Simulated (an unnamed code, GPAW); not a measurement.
# Work function of a 11-layer slab of Pt(110) at several levels

Aim: the work function of both faces of a 11-layer slab of Pt(110), and its spread over functionals and bases.

Calculated with GPAW 26.7.0 and the unnamed code; unnamed-code plane waves; slab in vacuum with a dipole correction, relaxation; PAW set soft_1, in the first sound run; inputs show where later runs differ.

## 1. The starting structure

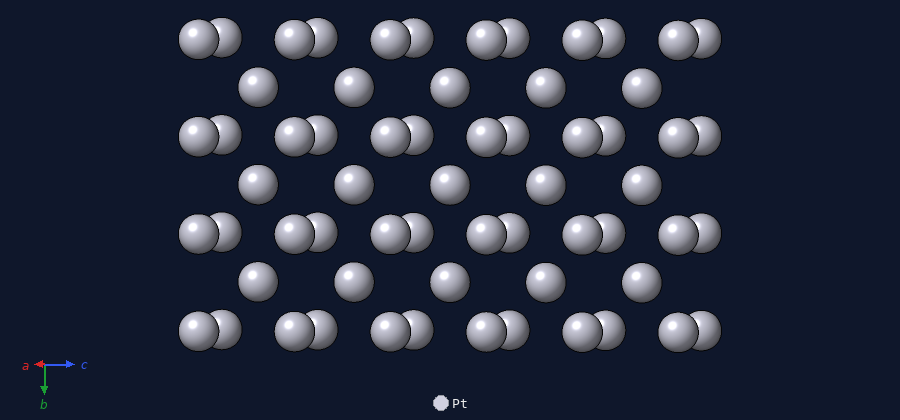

The cell as given, from the side, with the c axis across the page (platinum light grey). 1×3×1 cells are drawn. Some periodic images of atoms are drawn too.

The cell holds 11 atoms: 11 Pt. Its edges and angles: a = 3.920 Å, b = 2.772 Å, c = 27.859 Å, α = 90.0°, β = 90.0°, γ = 90.0°. Vacuum lies along c.

## 2. Relaxing the atoms

Forces are removed first; all later runs use this geometry. The lowest 5 atoms are held at bulk positions and keep their forces.

input.yaml reads:

```yaml
crystal:
  lattice:
    - [3.92, 0.0, 0.0]
    - [0.0, 2.7718585823, 0.0]
    - [0.0, 0.0, 27.8592929113]
  atoms:
    - { symbol: Pt, position: [0.0, 0.0, 0.2512626585] }
    - { symbol: Pt, position: [0.5, 0.5, 0.3010101268] }
    - { symbol: Pt, position: [0.0, 0.0, 0.3507575951] }
    - { symbol: Pt, position: [0.5, 0.5, 0.4005050634] }
    - { symbol: Pt, position: [0.0, 0.0, 0.4502525317] }
    - { symbol: Pt, position: [0.5, 0.5, 0.5] }
    - { symbol: Pt, position: [0.0, 0.0, 0.5497474683] }
    - { symbol: Pt, position: [0.5, 0.5, 0.5994949366] }
    - { symbol: Pt, position: [0.0, 0.0, 0.6492424049] }
    - { symbol: Pt, position: [0.5, 0.5, 0.6989898732] }
    - { symbol: Pt, position: [0.0, 0.0, 0.7487373415] }
kpoints:
  mp_grid: { grid: [8, 11, 1] }
hamiltonian:
  xc: pbe
  pseudopotentials: { kind: paw, paw: { folder: soft_1 } }
scf:
  occupations: { method: fermi_dirac, width: 0.1 }
efield:
  axis: 3
  dipole_correction: true
  ramp_width: 0.05
relax:
  f_tol: 0.02
  max_steps: 60
  constraints: [{ sites: [0, 1, 2, 3, 4] }]
output:
  write_potential: true
  write_density: true
  volumetric_format: npy
```

Launch:

```bash
dft run input.yaml --threads 4 --pin off --max-ram 8192MiB --backend cpu --events-out ev --progress --plain --runs-dir out
```

Numbers of over 12 decimals in the logs are rounded to 6 here.

Output:

```text
Engine: dft, aarch64-unknown-linux-gnu
Pseudopotentials: kind: paw
Pseudopotential: Pt, paw, valence charge 18, recommended cutoff 420 eV (normal), soft_1/Pt.paw
Functional definition: PBE
  parameter kappa = 0.804
  parameter beta = 0.066725
  exchange = pbe_x(kappa = kappa, mu = beta*pi^2/3)
  correlation = pbe_c(beta = beta)
Crystal: 11 atoms, lattice volume = 302.710 Å³
Basis set: ecut = 420 eV, 5917 PW (Γ), exchange–correlation on 54×40×384 points (8 copies of the dense FFT grid, shifted against one another)
Bands: 119, of which v1, the nominal top of the filled ones, is band 99 counted from 1 (98 counted from 0)
Symmetry: 4 space group operations
k-points: 30 of 88
Non-local potential: Pt, projectors of the file, l = 0: 3, l = 1: 2, l = 2: 2, l = 3: 1
PAW form: soft (Blöchl's): semilocal exchange-correlation on the pseudo side does not see the compensation charge
PAW one-centre angular grid: Pt, 590 points (default); XC on 64 Gauss nodes
Initial density: superposition of atomic densities (neutral atoms: chi_scale 0, normalization atom)
Initial wavefunctions: pseudopotential atomic-orbital guess
Functional: x = pbe(κ = 0.804, μ = 0.219515), c = pbe(β = 0.066725)
SCF iter   1: F=—  HF=-137773.079840 eV  |F-HF|=—  |Δ(HF+E_count)|=         —  Δρ=6.67e-2  dr2=2.73e1  ethr=3.10e-3  p=0.000 e·Å  D=2.30e-13 V/Å  ΔV_dip=-0.00 eV  dr2_dipole=9.27e-7  V_vac-E_F(+/−)=4.61/4.61 eV  ⟨swp⟩=6.7  Hψ=13511  notcnv=0  defer=37
efield: sawtooth ramp at fractional position 0.9750 (placed from the atoms, in the widest stretch of the axis that holds none; the zero of the levels goes with the place), width 0.0500; the density the first Hamiltonian is built on has a dipole p = 0.000 e·Å; the dipole correction subtracts the counter field D = 2.30e-13 V/Å, which shifts the + side's vacuum level by -0.00 eV against the − side's; the planar-averaged density in the ramp window peaks in size at 3.8e-6 e/Å³
preconditioner: auto → LDOS  [metal: Δε(μ)=0.007 eV  Ē_g=7.627 eV  σ=0.100 eV  W_gap=0.02  n_scr=78 (ndim 8)  ℏωp=22.4 eV  f_vac=0.410  D(μ)=17.71/eV (n_scr^D=190)  β→1.0]
SCF iter   2: F=—  HF=-137772.469298 eV  |F-HF|=—  |Δ(HF+E_count)|=   6.11e-1  Δρ=5.53e-2  dr2=9.83e0  ethr=3.10e-3  p=0.000 e·Å  D=2.15e-6 V/Å  ΔV_dip=-0.00 eV  dr2_dipole=1.54e-6  V_vac-E_F(+/−)=5.30/5.30 eV  ⟨swp⟩=3.0  Hψ=9090  notcnv=0  defer=174
SCF iter   3: F=—  HF=-137769.461289 eV  |F-HF|=—  |Δ(HF+E_count)|=    3.01e0  Δρ=1.24e-2  dr2=1.27e0  ethr=3.10e-3  p=0.000 e·Å  D=1.88e-6 V/Å  ΔV_dip=-0.00 eV  dr2_dipole=6.84e-8  V_vac-E_F(+/−)=5.28/5.28 eV  ⟨swp⟩=2.1  Hψ=6878  notcnv=0  defer=200
SCF iter   4: F=—  HF=-137769.321065 eV  |F-HF|=—  |Δ(HF+E_count)|=   1.40e-1  Δρ=2.61e-3  dr2=1.06e-1  ethr=6.43e-4  p=0.000 e·Å  D=7.95e-6 V/Å  ΔV_dip=-0.00 eV  dr2_dipole=8.65e-10  V_vac-E_F(+/−)=5.28/5.28 eV  ⟨swp⟩=2.5  Hψ=5791  notcnv=0  defer=187
SCF iter   5: F=—  HF=-137769.314474 eV  |F-HF|=—  |Δ(HF+E_count)|=   6.59e-3  Δρ=1.57e-3  dr2=2.19e-2  ethr=5.36e-5  p=0.000 e·Å  D=4.58e-6 V/Å  ΔV_dip=-0.00 eV  dr2_dipole=4.37e-9  V_vac-E_F(+/−)=5.34/5.34 eV  ⟨swp⟩=2.0  Hψ=5135  notcnv=0  defer=187
SCF iter   6: F=—  HF=-137769.313638 eV  |F-HF|=—  |Δ(HF+E_count)|=   8.36e-4  Δρ=6.90e-4  dr2=5.30e-3  ethr=1.11e-5  p=-0.000 e·Å  D=-5.01e-7 V/Å  ΔV_dip=0.00 eV  dr2_dipole=1.53e-9  V_vac-E_F(+/−)=5.33/5.33 eV  ⟨swp⟩=2.0  Hψ=4683  notcnv=0  defer=187
SCF iter   7: F=—  HF=-137769.313754 eV  |F-HF|=—  |Δ(HF+E_count)|=   1.16e-4  Δρ=3.08e-4  dr2=7.32e-4  ethr=2.68e-6  p=-0.000 e·Å  D=-1.02e-6 V/Å  ΔV_dip=0.00 eV  dr2_dipole=1.87e-9  V_vac-E_F(+/−)=5.33/5.33 eV  ⟨swp⟩=1.9  Hψ=4554  notcnv=0  defer=187
SCF iter   8: F=—  HF=-137769.313719 eV  |F-HF|=—  |Δ(HF+E_count)|=   3.53e-5  Δρ=8.74e-5  dr2=6.14e-5  ethr=3.70e-7  p=-0.000 e·Å  D=-5.29e-7 V/Å  ΔV_dip=0.00 eV  dr2_dipole=8.12e-11  V_vac-E_F(+/−)=5.33/5.33 eV  ⟨swp⟩=2.0  Hψ=4733  notcnv=0  defer=187
SCF iter   9: F=—  HF=-137769.313718 eV  |F-HF|=—  |Δ(HF+E_count)|=   1.40e-6  Δρ=4.40e-5  dr2=1.52e-5  ethr=5.05e-9  p=-0.000 e·Å  D=-1.57e-7 V/Å  ΔV_dip=0.00 eV  dr2_dipole=1.22e-12  V_vac-E_F(+/−)=5.33/5.33 eV  ⟨swp⟩=12.6  Hψ=31101  notcnv=0
SCF iter  10: F=-137769.313713 eV  HF=-137769.313718 eV  |F-HF|=4.25e-6  |Δ(HF+E_count)|=   4.19e-8  Δρ=1.80e-5  dr2=4.60e-6  ethr=5.05e-9  p=0.000 e·Å  D=1.26e-8 V/Å  ΔV_dip=-0.00 eV  dr2_dipole=4.78e-12  V_vac-E_F(+/−)=5.33/5.33 eV  ⟨swp⟩=11.4  Hψ=28686  notcnv=0
SCF 1 converged in 10 iterations: F = -137769.313713 eV  dr2 = 4.60e-6
  greatest PAW one-centre occupation: 1.000 electrons in one spin orbital (limit 2), on the Pt atom at site 6 (counted from 0), in its partial waves of l = 0
relax step   1: F+E_penalty+E_count = -137769.31371350 eV  Δ(F+E_penalty+E_count) = +0.000e0 eV  max|allowed force component| = 1.106e0 eV/Å  Δτ_max = 0.0000 Å  (10 SCF iters, dr2 threshold 1.00e-5 eV, accepted)
Initial density: handed on by an earlier stage of this run
Initial wavefunctions: those handed on with the density
iter 1 solved again at ethr=7.40e-4 eV; its pass at ethr=3.10e-3 eV (dr2=1.46e0 eV) is discarded
SCF iter   1: F=—  HF=-137769.444079 eV  |F-HF|=—  |Δ(HF+E_count)|=         —  Δρ=9.02e-3  dr2=1.29e0  ethr=7.40e-4  p=-0.000 e·Å  D=-2.63e-6 V/Å  ΔV_dip=0.00 eV  dr2_dipole=5.17e-1  V_vac-E_F(+/−)=5.33/5.33 eV  ⟨swp⟩=1.2  Hψ=12079  notcnv=0  defer=176
efield: sawtooth ramp at fractional position 0.9750 (handed on by an earlier solve), width 0.0500; the density the first Hamiltonian is built on has a dipole p = -0.000 e·Å; the dipole correction subtracts the counter field D = -2.63e-6 V/Å, which shifts the + side's vacuum level by +0.00 eV against the − side's; the planar-averaged density in the ramp window peaks in size at 1.0e-5 e/Å³
preconditioner: auto → LDOS  [metal: Δε(μ)=0.014 eV  Ē_g=7.711 eV  σ=0.100 eV  W_gap=0.03  n_scr=78 (ndim 8)  ℏωp=22.4 eV  f_vac=0.408  D(μ)=20.17/eV (n_scr^D=228)  β→1.0]
SCF iter   2: F=—  HF=-137769.427643 eV  |F-HF|=—  |Δ(HF+E_count)|=   1.64e-2  Δρ=3.26e-3  dr2=4.88e-2  ethr=6.54e-4  p=-0.000 e·Å  D=-1.89e-4 V/Å  ΔV_dip=0.01 eV  dr2_dipole=2.86e-3  V_vac-E_F(+/−)=5.34/5.33 eV  ⟨swp⟩=2.0  Hψ=4986  notcnv=0  defer=176
SCF iter   3: F=—  HF=-137769.416991 eV  |F-HF|=—  |Δ(HF+E_count)|=   1.07e-2  Δρ=1.58e-3  dr2=4.41e-2  ethr=2.46e-5  p=0.000 e·Å  D=8.82e-5 V/Å  ΔV_dip=-0.00 eV  dr2_dipole=8.23e-3  V_vac-E_F(+/−)=5.33/5.33 eV  ⟨swp⟩=2.9  Hψ=7575  notcnv=0  defer=177
[...]
SCF iter   5: F=—  HF=-137769.437464 eV  |F-HF|=—  |Δ(HF+E_count)|=   2.46e-4  Δρ=3.84e-4  dr2=1.28e-3  ethr=5.28e-7  p=-0.002 e·Å  D=-1.18e-3 V/Å  ΔV_dip=0.03 eV  dr2_dipole=1.43e-4  V_vac-E_F(+/−)=5.36/5.32 eV  ⟨swp⟩=2.3  Hψ=6182  notcnv=0  defer=182
SCF iter   6: F=—  HF=-137769.437374 eV  |F-HF|=—  |Δ(HF+E_count)|=   8.98e-5  Δρ=1.17e-4  dr2=1.42e-4  ethr=1.82e-7  p=-0.002 e·Å  D=-1.17e-3 V/Å  ΔV_dip=0.03 eV  dr2_dipole=2.03e-6  V_vac-E_F(+/−)=5.36/5.32 eV  ⟨swp⟩=2.0  Hψ=5057  notcnv=0  defer=182
SCF iter   7: F=—  HF=-137769.437360 eV  |F-HF|=—  |Δ(HF+E_count)|=   1.47e-5  Δρ=4.78e-5  dr2=1.52e-5  ethr=2.02e-8  p=-0.002 e·Å  D=-1.17e-3 V/Å  ΔV_dip=0.03 eV  dr2_dipole=3.53e-7  V_vac-E_F(+/−)=5.36/5.32 eV  ⟨swp⟩=2.9  Hψ=6312  notcnv=0  defer=182
SCF iter   8: F=-137769.437354 eV  HF=-137769.437359 eV  |F-HF|=5.33e-6  |Δ(HF+E_count)|=   1.91e-7  Δρ=1.62e-5  dr2=4.78e-6  ethr=6.94e-10  p=-0.002 e·Å  D=-1.14e-3 V/Å  ΔV_dip=0.03 eV  dr2_dipole=1.01e-6  V_vac-E_F(+/−)=5.36/5.32 eV  ⟨swp⟩=11.9  Hψ=29253  notcnv=0
SCF 3 converged in 8 iterations: F = -137769.437354 eV  dr2 = 4.78e-6
relax step   3: F+E_penalty+E_count = -137769.43735402 eV  Δ(F+E_penalty+E_count) = -2.510e-2 eV  max|allowed force component| = 3.531e-2 eV/Å  Δτ_max = 0.1447 Å  (8 SCF iters, dr2 threshold 4.88e-6 eV, accepted)
SCF iter   1: F=—  HF=-137769.437012 eV  |F-HF|=—  |Δ(HF+E_count)|=         —  Δρ=2.26e-4  dr2=1.96e-4  ethr=1.87e-6  p=-0.002 e·Å  D=-1.14e-3 V/Å  ΔV_dip=0.03 eV  dr2_dipole=3.17e-5  V_vac-E_F(+/−)=5.36/5.32 eV  ⟨swp⟩=2.3  Hψ=6174  notcnv=0  defer=178
efield: sawtooth ramp at fractional position 0.9750 (handed on by an earlier solve), width 0.0500; the density the first Hamiltonian is built on has a dipole p = -0.002 e·Å; the dipole correction subtracts the counter field D = -1.14e-3 V/Å, which shifts the + side's vacuum level by +0.03 eV against the − side's; the planar-averaged density in the ramp window peaks in size at 1.1e-5 e/Å³
preconditioner: auto → LDOS  [metal: Δε(μ)=0.004 eV  Ē_g=7.634 eV  σ=0.100 eV  W_gap=0.01  n_scr=78 (ndim 8)  ℏωp=22.4 eV  f_vac=0.403  D(μ)=20.38/eV (n_scr^D=232)  β→1.0]
SCF iter   2: F=—  HF=-137769.437003 eV  |F-HF|=—  |Δ(HF+E_count)|=   9.62e-6  Δρ=8.52e-5  dr2=5.97e-5  ethr=9.90e-8  p=-0.002 e·Å  D=-1.12e-3 V/Å  ΔV_dip=0.03 eV  dr2_dipole=2.07e-5  V_vac-E_F(+/−)=5.35/5.32 eV  ⟨swp⟩=2.1  Hψ=5868  notcnv=0  defer=179
SCF iter   3: F=—  HF=-137769.437467 eV  |F-HF|=—  |Δ(HF+E_count)|=   4.64e-4  Δρ=3.59e-5  dr2=1.45e-5  ethr=3.01e-8  p=-0.002 e·Å  D=-1.07e-3 V/Å  ΔV_dip=0.03 eV  dr2_dipole=1.10e-7  V_vac-E_F(+/−)=5.35/5.32 eV  ⟨swp⟩=2.0  Hψ=5177  notcnv=0  defer=179
SCF iter   4: F=—  HF=-137769.437466 eV  |F-HF|=—  |Δ(HF+E_count)|=   1.50e-6  Δρ=1.70e-5  dr2=2.70e-6  ethr=7.33e-9  p=-0.002 e·Å  D=-1.08e-3 V/Å  ΔV_dip=0.03 eV  dr2_dipole=2.07e-7  V_vac-E_F(+/−)=5.35/5.32 eV  ⟨swp⟩=2.1  Hψ=5108  notcnv=0  defer=179
SCF iter   5: F=—  HF=-137769.437465 eV  |F-HF|=—  |Δ(HF+E_count)|=   1.55e-7  Δρ=7.70e-6  dr2=8.56e-7  ethr=1.37e-9  p=-0.002 e·Å  D=-1.08e-3 V/Å  ΔV_dip=0.03 eV  dr2_dipole=4.65e-8  V_vac-E_F(+/−)=5.35/5.32 eV  ⟨swp⟩=1.6  Hψ=3919  notcnv=0  defer=179
SCF iter   6: F=-137769.437465 eV  HF=-137769.437465 eV  |F-HF|=4.42e-8  |Δ(HF+E_count)|=   3.23e-8  Δρ=2.25e-6  dr2=5.10e-8  ethr=5.05e-11  p=-0.002 e·Å  D=-1.08e-3 V/Å  ΔV_dip=0.03 eV  dr2_dipole=1.58e-9  V_vac-E_F(+/−)=5.35/5.32 eV  ⟨swp⟩=9.7  Hψ=27334  notcnv=0
SCF 4 converged in 6 iterations: F = -137769.437465 eV  dr2 = 5.10e-8
relax step   4: F+E_penalty+E_count = -137769.43746538 eV  Δ(F+E_penalty+E_count) = -1.114e-4 eV  max|allowed force component| = 3.110e-3 eV/Å  Δτ_max = 0.0043 Å  (6 SCF iters, accepted)
NSCF: frozen V_eff on 30 k-points
the band table was solved once a step of the walk had ended and its energy, with any forces and stress, was formed, with the checks that follow a solve (17636 applications of the Hamiltonian). They found nothing against the state; the energy, forces and stress were not computed again (output.eigenvalues in the input reference)
WARN: The output density's exchange-correlation potential varies sharply where the density is thin. Do not read a vacuum level from v_tot or v_xc, or from such a field of the output density. On a cell that repeats whose density bears no net charge and no dipole along the vacuum's axis use v_es (v_loc + v_h of the components); under efield.dipole_correction with no amplitude use v_es + v_field, which holds any externa [...]
SCF converged after 6 iterations
Free energy (F): -137769.437465 eV
Harris-Foulkes:  -137769.437465 eV  (|F-HF|=4.42e-8)
Internal energy: -137768.787149 eV  (E = F + TS)
E sigma→0 (E₀):  -137769.112307 eV
Entropy (-TS):   -0.650317 eV (-59.120 meV/atom)
Fermi energy:    10.356368 eV
Dipole field:    D = -0.001121 V/Å  (p = -0.001875 e·Å, saw-weighted, corrected)
Work function:   Φ+ = 5.3546 eV   Φ− = 5.3233 eV
Levels:          The Fermi level and band energies are counted from a zero that moves with the ramp; work functions are not
--- Per-component energies (eV) ---
  E_band       = -3943.723237
  E_kinetic    = 6560.626776
  E_local      = -313663.566852  (includes V_loc(G=0)·N_el)
  E_nonlocal   = 2242.727297
  E_hartree    = 153693.752552
  E_xc         = -2550.905405
  E_vxc        = -2978.595795  (∫ρ·V_xc dr)
  E_paw        = -104322.237264  (= ΣΔE_a)
  E_vpaw       = -3492.461931  (= ΣTr[D̂ρ^β])
  E_aug_tail   = 0.012386  (compensation charges beyond the density's cutoff)
  E_efield     = 0.000001  (sawtooth field / dipole correction)
  E_vefield    = 0.018778  (∫n·V_field dr)
  E_ewald      = 120270.803360
  E_smearing   = -0.650317  (= −TS)
  E_closure    = 0.000000  (closes the sum)
  Σ components = -137769.437465   (vs F -137769.437465, Δ=0.00e0)
--- Forces (eV/Å), atoms counted from 1 ---
  atom   1  Pt     0.00000000     0.00000000     0.39517543
  atom   2  Pt     0.00000000     0.00000000    -1.11336284
  atom   3  Pt     0.00000000     0.00000000    -0.06035384
  atom   4  Pt     0.00000000     0.00000000     0.32906572
  atom   5  Pt     0.00000000     0.00000000     0.44943621
  atom   6  Pt     0.00000000     0.00000000    -0.00039349
  atom   7  Pt     0.00000000     0.00000000     0.00310952
  atom   8  Pt     0.00000000     0.00000000     0.00001270
  atom   9  Pt     0.00000000     0.00000000    -0.00191512
  atom  10  Pt     0.00000000     0.00000000    -0.00068602
  atom  11  Pt     0.00000000     0.00000000    -0.00001739
  max |Σ_I F_I| component: 7.09e-5 eV/Å
--- Band table (eV; the first three rows and the last of 30) ---
  k-point 0: bands = [... 95 lower, 9.6561, 10.0563, 10.0788, 10.1401, 10.3067, 10.4389, 10.4616, 10.7350, ... 16 higher]
  k-point 1: bands = [... 95 lower, 9.7348, 9.8916, 10.0228, 10.1039, 10.2359, 10.2500, 10.3756, 10.6931, ... 16 higher]
  k-point 2: bands = [... 95 lower, 9.6756, 9.7438, 9.9193, 9.9382, 10.3316, 10.3730, 10.6765, 10.7211, ... 16 higher]
  k-point 29: bands = [... 95 lower, 10.3790, 10.4205, 10.5773, 10.6376, 10.9568, 11.1027, 12.2381, 12.4261, ... 16 higher]
--- Relaxed structure (4 steps of the walk, 4 accepted, 0 SCFs on fresh bases) ---
  F+E_penalty+E_count = -137769.43746538 eV   max|allowed force component| = 3.110e-3 eV/Å
  atoms:
    - { symbol: Pt, position: [0.0, 0.0, 0.2512626585] }
    - { symbol: Pt, position: [0.5, 0.5, 0.3010101268] }
    - { symbol: Pt, position: [0.0, 0.0, 0.3507575951] }
    - { symbol: Pt, position: [0.5, 0.5, 0.400505] }
    - { symbol: Pt, position: [0.0, 0.0, 0.4502525317] }
    - { symbol: Pt, position: [0.5, 0.5, 0.502141] }
    - { symbol: Pt, position: [0.0, 0.0, 0.553265] }
    - { symbol: Pt, position: [0.5, 0.5, 0.604541] }
    - { symbol: Pt, position: [0.0, 0.0, 0.655346] }
    - { symbol: Pt, position: [0.5, 0.5, 0.709812] }
    - { symbol: Pt, position: [0.0, 0.0, 0.754514] }
```

Elapsed: 4.4 min, on 4 threads of Arm Neoverse N1, shared host; peak memory 1.4 GiB.

The steps of the relaxation:

| step | energy less that of the first step (eV) | largest force component (eV/Å) |
| --- | --- | --- |
| 1 | 0.0000 | 1.1061 |
| 2 | -0.0985 | 0.2794 |
| 3 | -0.1236 | 0.0353 |
| 4 | -0.1238 | 0.0031 |

Forces are held to the 4 operations that the run works with; a distortion that breaks them can't arise in this run.

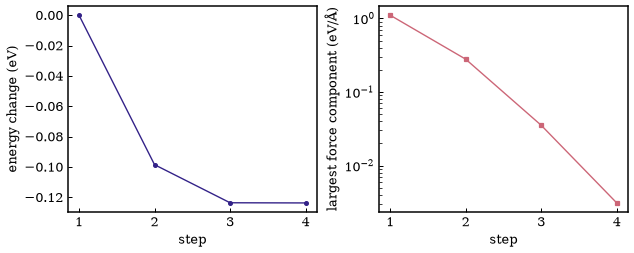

Energy and largest force along the relaxation.

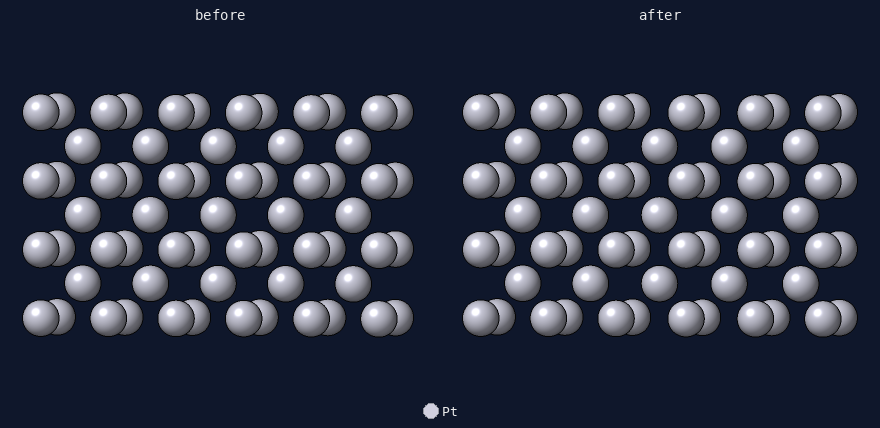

The structure before and after the relaxation, drawn at the same scale.

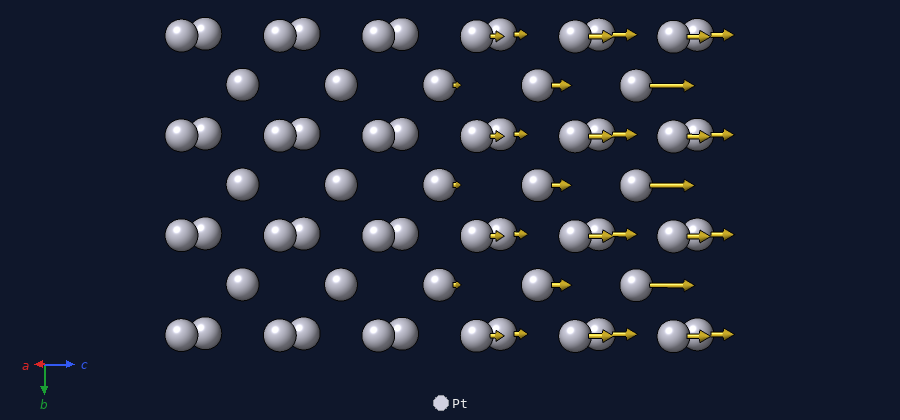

Displacements in the relaxation, exaggerated; the longest in the cell stands for 0.30 Å. 1×3×1 cells are drawn. Some periodic images of atoms are drawn too.

The atoms that moved most (Å):

| atom | dx | dy | dz | length |
| --- | --- | --- | --- | --- |
| Pt10 | 0.000 | 0.000 | 0.302 | 0.302 |
| Pt9 | 0.000 | 0.000 | 0.170 | 0.170 |
| Pt11 | 0.000 | 0.000 | 0.161 | 0.161 |
| Pt8 | 0.000 | 0.000 | 0.141 | 0.141 |
| Pt7 | 0.000 | 0.000 | 0.098 | 0.098 |
| Pt6 | 0.000 | 0.000 | 0.060 | 0.060 |

Numbers from this step:

```
free energy             : -137769.4375 eV
smearing term TS        : 0.6503 eV
symmetry operations     : 4
upper work function     : 5.355 eV
lower work function     : 5.323 eV
dipole along the normal : -0.001875 e·Å
dipole field            : -0.001121 V/Å
vacuum level above      : 15.71 eV
vacuum level below      : 15.68 eV
```

The electrostatic potential energy of an electron (with the applied field's), less the Fermi level, planar mean oscillates, so the rows of the table below give means over windows of 1.45 Å about each position, cut where the curve ends. Its maxima inside the range that stand out by 2 % of the span (Å: eV): 7.7: -9.91, 9.1: -10.5, 10.4: -10.5, 11.9: -10.5, 13.2: -9.24, 14.7: -9.61, 16.1: -9.49, 17.6: -9.74, 19.0: -7.70, 20.6: -12.9. Its minima: 7.1: -12.7, 8.4: -13.7, 9.7: -13.8, 11.2: -13.8, 12.5: -13.6, 13.9: -13.5, 15.4: -13.6, 16.8: -13.6, 18.3: -13.4, 19.9: -13.9, 20.9: -13.4.

Electrostatic potential energy of an electron (with the applied field's), less the Fermi level, planar mean against z; means over each step:

| z (Å) | electrostatic potential energy of an electron (with the applied field's), less the Fermi level, planar mean (eV) |
| --- | --- |
| 0.72 | 5.33 |
| 2.17 | 5.32 |
| 3.62 | 5.32 |
| 5.07 | 4.93 |
| 6.52 | -5.88 |
| 7.97 | -11.8 |
| 9.42 | -12.2 |
| 10.87 | -12.2 |
| 12.32 | -11.9 |
| 13.77 | -11.5 |
| 15.22 | -11.6 |
| 16.67 | -11.6 |
| 18.12 | -11.4 |
| 19.57 | -11.5 |
| 21.02 | -10.9 |
| 22.47 | 3.76 |
| 23.92 | 5.33 |
| 25.37 | 5.35 |
| 26.82 | 5.35 |

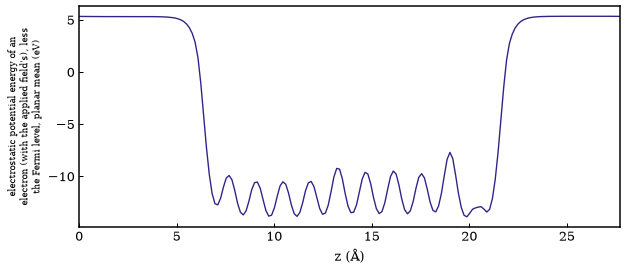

Electrostatic potential energy of an electron (with the applied field's), less the Fermi level, planar mean, plotted against z.

(Continued in part 2 of 3.)

[Logs are printed without paths, hosts, clocks, repeated set-up lines and the standing remarks that a program may print on its own settings, such as how far it seeks lower states.]

[Hosts, paths, dates, database ids (printed as entryN), source tags and the programs' standing remarks are cut or masked in the printed files.]
